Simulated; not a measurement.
# A vibronic line shape, S = 36.5

A model of a colour centre with displaced harmonic modes; the modes are chosen for illustration and stand for no material. The left panel shows one vibration and how strongly an electronic transition excites it, the right one the spectrum that follows at 4 K. The transition without any vibration lies at 4.128 eV (dashed).

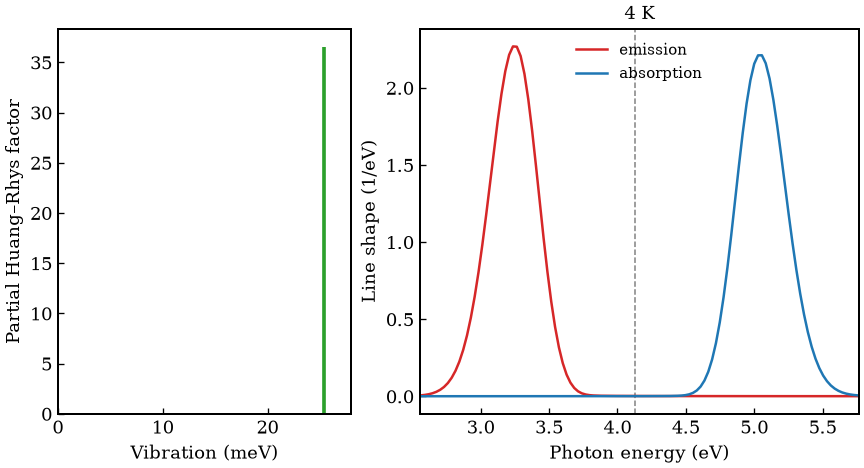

The Huang–Rhys factor is 36.50, the mean number of quanta that the transition leaves behind at low temperature, and the relaxation energy 0.93 eV. At absolute zero the zero-phonon line has a share exp(−36.50) = 1.4 × 10⁻¹⁶ of the line shape, before the factor of the photon energy that emission and absorption add, so the spectrum is all sideband. Emission peaks at 3.236 eV and absorption at 5.056 eV, on either side of the zero-phonon line.

Unless a measurement is named, the values are calculated.

Run time: 0.11 s on 1 thread of Arm Neoverse N1, shared host (sum-sidebands (post-processing)).
